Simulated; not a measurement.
# GaP (oS8 Cmcm): the structure under pressure

Aim: for GaP (oS8 Cmcm), follow the structure under pressure.

Method: DFT PBEsol, scalar-relativistic, plane waves, PAW.

## (1) The system as given

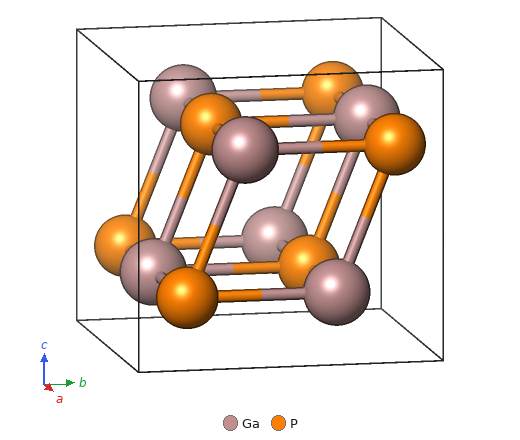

Start, viewed slightly off an axis; gallium pink, phosphorus orange. The cell drawn here is the conventional one.

Coordinates:

```
CELL_PARAMETERS angstrom
2.35000 -2.47500 0.00000
2.35000 2.47500 0.00000
0.00000 0.00000 4.70000
ATOMIC_POSITIONS crystal
Ga 0.35000 0.65000 0.25000
Ga 0.65000 0.35000 0.75000
P 0.84000 0.16000 0.25000
P 0.16000 0.84000 0.75000
```

## (2) Cell and atoms relaxed at 30.7 GPa

Contents of input.yaml:

```yaml
crystal:
  lattice:
    - [2.35, -2.475, 0.0]
    - [2.35, 2.475, 0.0]
    - [0.0, 0.0, 4.7]
  atoms:
    - { symbol: Ga, position: [0.35, 0.65, 0.25] }
    - { symbol: Ga, position: [0.65, 0.35, 0.75] }
    - { symbol: P, position: [0.84, 0.16, 0.25] }
    - { symbol: P, position: [0.16, 0.84, 0.75] }
scf:
  occupations: { method: gaussian, width: 0.1 }
output:
  forces: true
  stress: true
  eigenvalues: true
  write_density: true
  write_potential: true
  elf: true
  volumetric_format: npy
hamiltonian:
  xc: pbesol
basis:
  ecutwfc: 500
kpoints:
  mp_grid: { grid: [14, 14, 12] }
relax:
  f_tol: 0.005
  max_steps: 60
  cell: { stress_tol: 0.05, p_target: 30.7 }
```

Launch:

```bash
dft run input.yaml --threads 4 --pin off --max-ram 10240MiB --backend cpu --events-out ev --progress --plain --runs-dir out
```

Log:

```text
Warning: RAYON_NUM_THREADS=4 ignored (pool sized by the plan → 4); use --threads N
Engine: dft, x86_64-unknown-linux-gnu
Pseudopotentials: kind: paw
Pseudopotential: Ga, paw, valence charge 13, recommended cutoff 420 eV (normal), Ga.paw
Pseudopotential: P, paw, valence charge 5, recommended cutoff 420 eV (normal), P.paw
Functional definition: PBEsol
  exchange = pbesol_x
  correlation = pbesol_c
Crystal: 4 atoms, lattice volume = 54.673 Å³
Basis set: ecut = 500 eV, 1401 PW (Γ), exchange–correlation on 50×50×72 points (8 copies of the dense FFT grid, shifted against one another)
Bands: 22, of which v1, the nominal top of the filled ones, is band 18 counted from 1 (17 counted from 0)
Symmetry: 8 space group operations
Space group: Cmcm (ITA 63), of the structure as read, at distance tolerance 3.8e-5 Å
k-points: 399 of 2352
Non-local potential: Ga, projectors of the file, l = 0: 2, l = 1: 2, l = 2: 3, l = 3: 1
Non-local potential: P, projectors of the file, l = 0: 2, l = 1: 2, l = 2: 2
PAW form: soft (Blöchl's): semilocal exchange-correlation on the pseudo side does not see the compensation charge
PAW frozen core: Ga, regenerated for the run's functional, and the local potential with it (the file was generated under x = pbe(κ = 0.804, μ = 0.2195149727645171), c = pbe(β = 0.06672455060314922))
PAW frozen core: P, regenerated for the run's functional, and the local potential with it (the file was generated under x = pbe(κ = 0.804, μ = 0.2195149727645171), c = pbe(β = 0.06672455060314922))
PAW one-centre angular grid: Ga, 590 points (default); XC on 64 Gauss nodes
PAW one-centre angular grid: P, 110 points (default); XC on 64 Gauss nodes
Initial density: superposition of atomic densities (neutral atoms: chi_scale 0, normalization atom), corrected by the library's trained network
Initial wavefunctions: pseudopotential atomic-orbital guess
Functional: x = pbesol(κ = 0.804, μ = 0.12345679012345678), c = pbesol(β = 0.046)
SCF iter   1: F=—  HF=-8965.955322 eV  |F-HF|=—  |Δ(HF+E_count)|=         —  Δρ=6.18e-3  dr2=1.96e-2  ethr=1.77e-3  ⟨swp⟩=5.6  Hψ=40034  notcnv=0
preconditioner: auto → Kerker (q_TF=auto, 2.545 Å⁻¹)  [metal: Δε(μ)=0.002 eV  Ē_g=14.219 eV  σ=0.100 eV  W_gap=0.01  n_scr=16 (ndim 8)  ℏωp=30.1 eV  f_vac=0.000  D(μ)=1.34/eV (n_scr^D=6)]
SCF iter   2: F=—  HF=-8965.950184 eV  |F-HF|=—  |Δ(HF+E_count)|=   5.14e-3  Δρ=3.00e-3  dr2=6.42e-3  ethr=5.44e-5  ⟨swp⟩=2.0  Hψ=18542  notcnv=0
SCF iter   3: F=—  HF=-8965.948531 eV  |F-HF|=—  |Δ(HF+E_count)|=   1.65e-3  Δρ=1.07e-3  dr2=4.52e-4  ethr=1.78e-5  ⟨swp⟩=2.9  Hψ=15506  notcnv=0
SCF iter   4: F=—  HF=-8965.948118 eV  |F-HF|=—  |Δ(HF+E_count)|=   4.13e-4  Δρ=3.44e-4  dr2=3.61e-5  ethr=1.26e-6  ⟨swp⟩=2.1  Hψ=15478  notcnv=0
SCF iter   5: F=—  HF=-8965.948109 eV  |F-HF|=—  |Δ(HF+E_count)|=   8.65e-6  Δρ=5.38e-5  dr2=1.37e-6  ethr=1.00e-7  ⟨swp⟩=2.5  Hψ=16164  notcnv=0
SCF iter   6: F=-8965.948109 eV  HF=-8965.948109 eV  |F-HF|=3.98e-8  |Δ(HF+E_count)|=   3.42e-7  Δρ=1.24e-5  dr2=7.86e-8  ethr=2.78e-10  ⟨swp⟩=7.1  Hψ=65292  notcnv=0
SCF 1 converged in 6 iterations: F = -8965.948109 eV  dr2 = 7.86e-8
relax step   1: F+E_penalty+E_count = -8965.94810887 eV  Δ(F+E_penalty+E_count) = +0.000e0 eV  max|allowed force component| = 2.343e-1 eV/Å  Δτ_max = 0.0000 Å  P = +22.539 GPa  Ω = 54.673 Å³  (6 SCF iters, dr2 threshold 1.00e-7 eV, accepted)
Crystal: 4 atoms, lattice volume = 52.028 Å³
Basis set: ecut = 500 eV, 1321 PW (Γ), exchange–correlation on 50×50×72 points (8 copies of the dense FFT grid, shifted against one another)
Initial density: handed on by an earlier stage of this run
Initial wavefunctions: those handed on with the density
iter 1 solved again at ethr=1.01e-5 eV; its pass at ethr=3.10e-3 eV (dr2=3.64e-3 eV) is discarded
SCF iter   1: F=—  HF=-8965.539032 eV  |F-HF|=—  |Δ(HF+E_count)|=         —  Δρ=2.89e-3  dr2=3.89e-3  ethr=1.01e-5  ⟨swp⟩=2.0  Hψ=56679  notcnv=0
preconditioner: auto → Kerker (q_TF=auto, 2.566 Å⁻¹)  [metal: Δε(μ)=0.007 eV  Ē_g=14.431 eV  σ=0.100 eV  W_gap=0.04  n_scr=14 (ndim 8)  ℏωp=30.9 eV  f_vac=0.000  D(μ)=1.21/eV (n_scr^D=6)]
SCF iter   2: F=—  HF=-8965.538324 eV  |F-HF|=—  |Δ(HF+E_count)|=   7.09e-4  Δρ=1.76e-3  dr2=1.45e-3  ethr=1.01e-5  ⟨swp⟩=1.0  Hψ=8778  notcnv=0
SCF iter   3: F=—  HF=-8965.537950 eV  |F-HF|=—  |Δ(HF+E_count)|=   3.74e-4  Δρ=2.31e-4  dr2=1.98e-5  ethr=4.02e-6  ⟨swp⟩=2.3  Hψ=13152  notcnv=0
SCF iter   4: F=—  HF=-8965.537941 eV  |F-HF|=—  |Δ(HF+E_count)|=   9.32e-6  Δρ=1.90e-4  dr2=1.26e-5  ethr=5.50e-8  ⟨swp⟩=2.0  Hψ=15993  notcnv=0
SCF iter   5: F=—  HF=-8965.537938 eV  |F-HF|=—  |Δ(HF+E_count)|=   3.03e-6  Δρ=5.87e-5  dr2=1.64e-6  ethr=3.49e-8  ⟨swp⟩=2.3  Hψ=15317  notcnv=0
SCF iter   6: F=-8965.537937 eV  HF=-8965.537937 eV  |F-HF|=1.10e-7  |Δ(HF+E_count)|=   3.15e-7  Δρ=1.66e-5  dr2=1.56e-7  ethr=1.11e-9  ⟨swp⟩=10.2  Hψ=76187  notcnv=0
SCF 2 converged in 6 iterations: F = -8965.537937 eV  dr2 = 1.56e-7
relax step   2: F+E_penalty+E_count = -8965.53793716 eV  Δ(F+E_penalty+E_count) = +4.102e-1 eV  max|allowed force component| = 1.470e-1 eV/Å  Δτ_max = 0.0095 Å  P = +32.298 GPa  Ω = 52.028 Å³  energy of the carried Pulay correction = +3.182e-4 eV  (6 SCF iters, dr2 threshold 4.00e-7 eV, accepted)
Crystal: 4 atoms, lattice volume = 52.263 Å³
Basis set: ecut = 500 eV, 1337 PW (Γ), exchange–correlation on 50×50×72 points (8 copies of the dense FFT grid, shifted against one another)
iter 1 solved again at ethr=1.30e-6 eV; its pass at ethr=3.10e-3 eV (dr2=4.69e-4 eV) is discarded
SCF iter   1: F=—  HF=-8965.590803 eV  |F-HF|=—  |Δ(HF+E_count)|=         —  Δρ=1.26e-3  dr2=5.14e-4  ethr=1.30e-6  ⟨swp⟩=3.1  Hψ=56710  notcnv=0
preconditioner: auto → Kerker (q_TF=auto, 2.564 Å⁻¹)  [metal: Δε(μ)=0.023 eV  Ē_g=14.442 eV  σ=0.100 eV  W_gap=0.13  n_scr=16 (ndim 8)  ℏωp=30.8 eV  f_vac=0.000  D(μ)=1.18/eV (n_scr^D=6)]
SCF iter   2: F=—  HF=-8965.590700 eV  |F-HF|=—  |Δ(HF+E_count)|=   1.03e-4  Δρ=7.26e-4  dr2=1.90e-4  ethr=1.30e-6  ⟨swp⟩=1.0  Hψ=8778  notcnv=0
SCF iter   3: F=—  HF=-8965.590639 eV  |F-HF|=—  |Δ(HF+E_count)|=   6.13e-5  Δρ=1.02e-4  dr2=3.59e-6  ethr=5.28e-7  ⟨swp⟩=2.9  Hψ=16489  notcnv=0
SCF iter   4: F=—  HF=-8965.590635 eV  |F-HF|=—  |Δ(HF+E_count)|=   3.94e-6  Δρ=6.06e-5  dr2=9.74e-7  ethr=1.11e-9  ⟨swp⟩=12.9  Hψ=98029  notcnv=0
SCF iter   5: F=-8965.590635 eV  HF=-8965.590635 eV  |F-HF|=2.82e-8  |Δ(HF+E_count)|=   1.09e-7  Δρ=1.27e-5  dr2=6.45e-8  ethr=1.11e-9  ⟨swp⟩=10.2  Hψ=74485  notcnv=0
SCF 3 converged in 5 iterations: F = -8965.590635 eV  dr2 = 6.45e-8
  Residual-converged pass: ⟨swp⟩=1.0  Hψ=10382  notcnv=0  max |occ|·‖R‖ = 7.1e-9 eV (tolerance 1.0e-8 eV)  dr2=6.45e-8  dr2_onsite=8.55e-9  max |Δocc| = 6.1e-10
relax step   3: F+E_penalty+E_count = -8965.59063477 eV  Δ(F+E_penalty+E_count) = -5.270e-2 eV  max|allowed force component| = 8.712e-2 eV/Å  Δτ_max = 0.0090 Å  P = +31.295 GPa  Ω = 52.263 Å³  energy of the carried Pulay correction = +2.894e-4 eV  (5 SCF iters, dr2 threshold 4.00e-7 eV, accepted)
[... 10 lines left out ...]
relax step   4: F+E_penalty+E_count = -8965.62640197 eV  Δ(F+E_penalty+E_count) = -3.577e-2 eV  max|allowed force component| = 4.007e-2 eV/Å  Δτ_max = 0.0227 Å  P = +31.053 GPa  Ω = 52.432 Å³  energy of the carried Pulay correction = +2.686e-4 eV  (5 SCF iters, dr2 threshold 4.00e-7 eV, accepted)
[... 9 lines left out ...]
relax step   5: F+E_penalty+E_count = -8965.65958665 eV  Δ(F+E_penalty+E_count) = -3.318e-2 eV  max|allowed force component| = 9.341e-3 eV/Å  Δτ_max = 0.0165 Å  P = +30.698 GPa  Ω = 52.600 Å³  energy of the carried Pulay correction = +2.481e-4 eV  (5 SCF iters, dr2 threshold 4.00e-7 eV, accepted)
[... 9 lines left out ...]
relax step   6: F+E_penalty+E_count = -8965.65659501 eV  Δ(F+E_penalty+E_count) = +2.992e-3 eV  max|allowed force component| = 3.311e-3 eV/Å  Δτ_max = 0.0044 Å  P = +30.697 GPa  Ω = 52.584 Å³  energy of the carried Pulay correction = +2.500e-4 eV  (5 SCF iters, dr2 threshold 5.45e-9 eV, accepted)
Initial wavefunctions: pseudopotential atomic-orbital guess (no wavefunctions were taken with the density)
iter 1 solved again at ethr=1.95e-8 eV; its pass at ethr=3.10e-3 eV (dr2=7.03e-6 eV) is discarded
SCF iter   1: F=—  HF=-8965.656396 eV  |F-HF|=—  |Δ(HF+E_count)|=         —  Δρ=3.74e-5  dr2=1.33e-7  ethr=1.95e-8  ⟨swp⟩=3.1  Hψ=66771  notcnv=0
preconditioner: auto → Kerker (q_TF=auto, 2.561 Å⁻¹)  [metal: Δε(μ)=0.015 eV  Ē_g=14.429 eV  σ=0.100 eV  W_gap=0.09  n_scr=16 (ndim 8)  ℏωp=30.7 eV  f_vac=0.000  D(μ)=1.12/eV (n_scr^D=6)]
SCF iter   2: F=—  HF=-8965.656394 eV  |F-HF|=—  |Δ(HF+E_count)|=   1.40e-6  Δρ=2.56e-5  dr2=1.06e-7  ethr=3.69e-10  ⟨swp⟩=2.0  Hψ=13314  notcnv=0
SCF iter   3: F=—  HF=-8965.656395 eV  |F-HF|=—  |Δ(HF+E_count)|=   4.50e-8  Δρ=3.64e-6  dr2=1.56e-9  ethr=2.93e-10  ⟨swp⟩=2.1  Hψ=14390  notcnv=0
SCF iter   4: F=—  HF=-8965.656394 eV  |F-HF|=—  |Δ(HF+E_count)|=   1.33e-8  Δρ=1.32e-6  dr2=4.58e-10  ethr=4.34e-12  ⟨swp⟩=2.0  Hψ=16031  notcnv=0
SCF iter   5: F=-8965.656394 eV  HF=-8965.656394 eV  |F-HF|=7.28e-12  |Δ(HF+E_count)|=   1.30e-9  Δρ=3.12e-7  dr2=3.09e-11  ethr=1.00e-12  ⟨swp⟩=4.2  Hψ=48966  notcnv=0
SCF 7 converged in 5 iterations: F = -8965.656394 eV  dr2 = 3.09e-11
relax step   7: F+E_penalty+E_count = -8965.65639449 eV  Δ(F+E_penalty+E_count) = +2.005e-4 eV  max|allowed force component| = 3.323e-3 eV/Å  Δτ_max = 0.0000 Å  P = +30.693 GPa  Ω = 52.584 Å³  stress off target by 3.16e-2 GPa  SCF on the basis re-selected at this cell (its energy is not comparable with the rows above)  (5 SCF iters)
basis re-selected at this cell: Δ(F+E_penalty+E_count) = +2.005e-4 eV, ΔP = -0.004 GPa vs the last step (what re-selecting the basis moved, of the pressure what is left beyond the Pulay correction that the steps carried, after the strain that the cell walked since its last selection, with what the two solves' SCF thresholds leave and, on support functions, any second-order correction that the steps lacked; it is no measure of the basis error at this ecutwfc). This SCF's stress stands 3.16e-2 GPa from its target on what of the cell is left free (relax.cell.stress_tol is 5.00e-2 GPa) and its largest allowed force component is 3.32e-3 eV/Å (relax.f_tol is 5.00e-3 eV/Å): within both
SCF converged after 5 iterations
Free energy (F): -8965.656394 eV
Harris-Foulkes:  -8965.656394 eV  (|F-HF|=7.28e-12)
Internal energy: -8965.650806 eV  (E = F + TS)
E sigma→0 (E₀):  -8965.653600 eV
Entropy (-TS):   -0.005589 eV (-1.397 meV/atom)
Fermi energy:    13.860226 eV
--- Per-component energies (eV) ---
  E_band       = 89.059169
  E_kinetic    = 388.698311
  E_local      = -3587.091726  (includes V_loc(G=0)·N_el)
  E_nonlocal   = 921.267869
  E_hartree    = 1724.967140
  E_xc         = -268.118922
  E_vxc        = -249.398651  (∫ρ·V_xc dr)
  E_paw        = -5005.525116  (= ΣΔE_a)
  E_vpaw       = -834.351161  (= ΣTr[D̂ρ^β])
  E_aug_tail   = -0.000076  (compensation charges beyond the density's cutoff)
  E_ewald      = -3141.666434
  E_core_change = 1.818148  (= ΣΔE_core)
  E_smearing   = -0.005589  (= −TS)
  E_closure    = -0.000000  (closes the sum)
  Σ components = -8965.656394   (vs F -8965.656394, Δ=0.00e0)
--- Forces (eV/Å), atoms counted from 1 ---
  atom   1  Ga     0.00000000     0.00332299     0.00000000
  atom   2  Ga    -0.00000000    -0.00332299    -0.00000000
  atom   3  P      0.00000000    -0.00317669     0.00000000
  atom   4  P     -0.00000000     0.00317669    -0.00000000
  max |Σ_I F_I| component: 4.34e-19 eV/Å
--- Stress (GPa, compression-positive) ---
       30.668422       0.000000       0.000000
        0.000000      30.711009       0.000000
        0.000000       0.000000      30.699724
  P = ⅓ Tr σ = 30.6931 GPa (306.931 kbar)
--- Band table (eV; the first three rows and the last of 399) ---
  k-point 0: bands = ["-2.2033", "-1.8866", "-1.5789", "-1.5441", "-1.5326", "-1.4782", "-1.4669", "-1.4249", "-1.3964", "-1.3732", "-1.3305", "4.2121", "5.8943", "9.6663", "9.8820", "10.0937", "11.8384", "14.4971", "15.2285", "16.8934", "17.4407", "18.3117"]
  k-point 1: bands = ["-2.1582", "-1.8854", "-1.5723", "-1.5463", "-1.5354", "-1.4841", "-1.4649", "-1.4285", "-1.3924", "-1.3687", "-1.3273", "3.6884", "6.4617", "9.7053", "9.9607", "10.1278", "11.8257", "14.1725", "14.9547", "17.2431", "17.3093", "18.6408"]
  k-point 2: bands = ["-2.0309", "-1.8812", "-1.5545", "-1.5450", "-1.5420", "-1.4984", "-1.4583", "-1.4346", "-1.3822", "-1.3585", "-1.3219", "2.8028", "7.4516", "9.8193", "10.2189", "10.2282", "11.7823", "13.5127", "14.3605", "17.0197", "17.9283", "18.8530"]
  k-point 398: bands = ["-1.8673", "-1.8673", "-1.6122", "-1.6122", "-1.4425", "-1.4425", "-1.3654", "-1.3654", "-1.3290", "-1.3290", "3.9887", "3.9887", "6.2643", "6.2643", "7.2791", "7.2791", "7.4369", "7.4369", "17.2090", "17.2090", "20.0955", "20.0955"]
--- Relaxed structure (6 steps of the walk, 6 accepted, 1 SCFs on fresh bases) ---
  F+E_penalty+E_count = -8965.65639449 eV   max|allowed force component| = 3.323e-3 eV/Å   (the final SCF, on the basis selected at the relaxed cell)
  cell:  # Å, volume = 52.5843 Å³
    - [2.3577595725347686, -2.4624370653057626, 4.495906124312967e-33]
    - [2.3577595725347686, 2.4624370653057626, -3.541921529086288e-33]
    - [9.539845952266791e-34, -7.631876761813433e-33, 4.528573440318888]
  atoms:
    - { symbol: Ga, position: [0.341239060861652, 0.658760939138348, 0.24999999999999997] }
    - { symbol: Ga, position: [0.658760939138348, 0.341239060861652, 0.7500000000000001] }
    - { symbol: P, position: [0.833691060713565, 0.16630893928643492, 0.24999999999999997] }
    - { symbol: P, position: [0.16630893928643492, 0.833691060713565, 0.7500000000000001] }
```

Run time: 1.7 min. Hardware: 4 threads of Intel Xeon at 2.70GHz, shared host; peak memory 0.86 GiB.

Relaxation path:

| step | energy from step 1 (eV/cell) | largest force component (eV/Å) | pressure (GPa) | volume (Å³) |
| --- | --- | --- | --- | --- |
| 1 | 0.0000 | 0.2343 | 22.54 | 54.67 |
| 2 | 0.4102 | 0.1470 | 32.30 | 52.03 |
| 3 | 0.3575 | 0.0871 | 31.29 | 52.26 |
| 4 | 0.3217 | 0.0401 | 31.05 | 52.43 |
| 5 | 0.2885 | 0.0093 | 30.70 | 52.60 |
| 6 | 0.2915 | 0.0033 | 30.70 | 52.58 |
| 7 | 0.2917 | 0.0033 | 30.69 | 52.58 |

Step 1 is the start. Step 7 repeats the geometry before it on a plane-wave basis chosen anew for that cell, so its energy need not be comparable with the rows above.

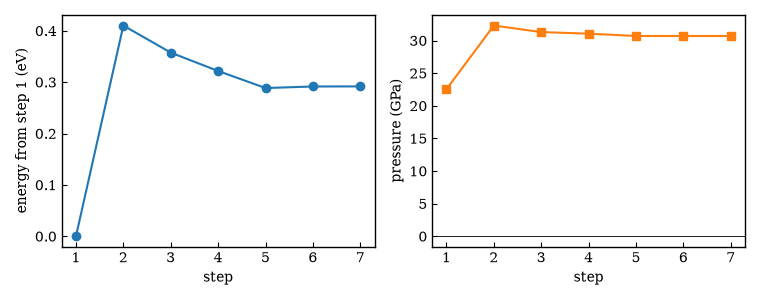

Energy and pressure along the relaxation.

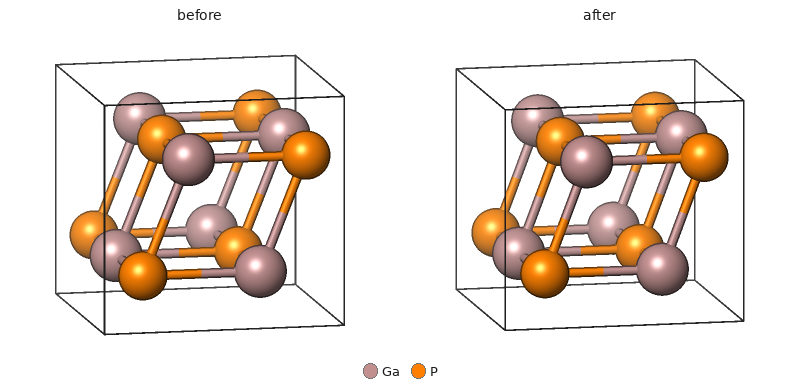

The structure before (left) and after (right) the relaxation, drawn at the same scale.

Lengths and angles in the start's conventional setting:

«Before» is this run's own start.

|  | before | after | change |
| --- | --- | --- | --- |
| a (Å) | 4.700 | 4.716 | +0.3 % |
| b (Å) | 4.950 | 4.925 | -0.5 % |
| c (Å) | 4.700 | 4.529 | -3.6 % |
| volume (Å³/atom) | 13.67 | 13.15 | -3.8 % |
| shortest distance (Å) | 2.351 | 2.358 | +0.3 % |
| space group (0.01 Å) | Cmcm | Cmcm | same |

Forces and stress were held to the start's 8 operations: a distortion of lower symmetry was not tested.

The maps below are laid out on this run's own conventional cell (a, b, c = 4.716, 4.925, 4.529 Å).

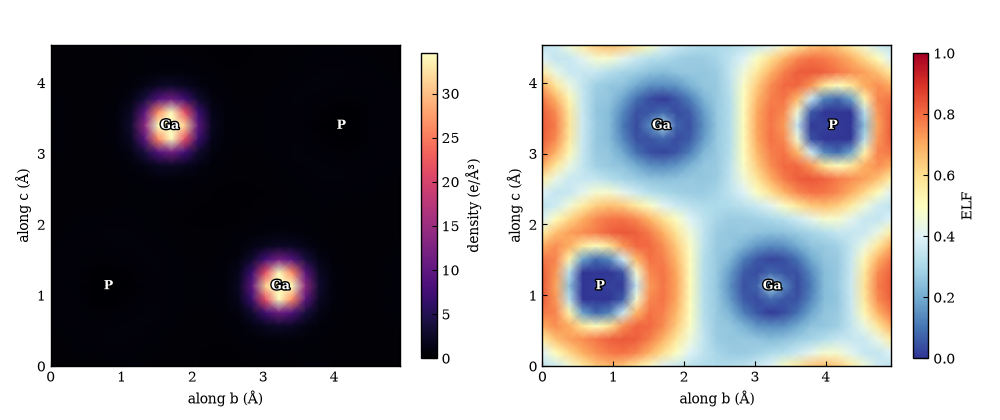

Density (left) and ELF (right) in a lattice plane of the grid's cell (edges 4.92 and 4.53 Å, at 0.000 of the third edge), which holds Ga and P. Only atoms in the plane are labelled; the density scale stops at 34.58 e/Å³. Both are smooth fields of the valence electrons: close to the nuclei they are not physical.

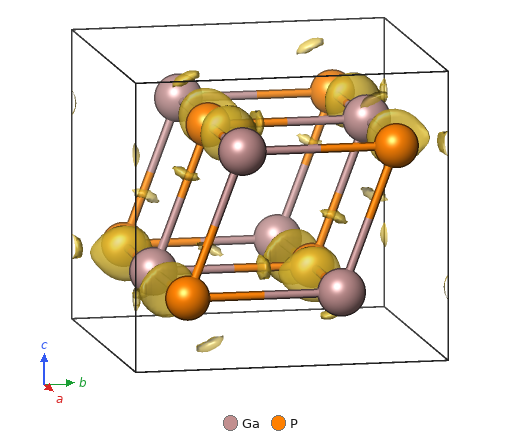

Surface of ELF = 0.82, drawn in one cell.

Maxima of ELF outside the ion cores: 0.88 on the P–Ga line, 0.8 Å from P.

[end of part 1 of 3]
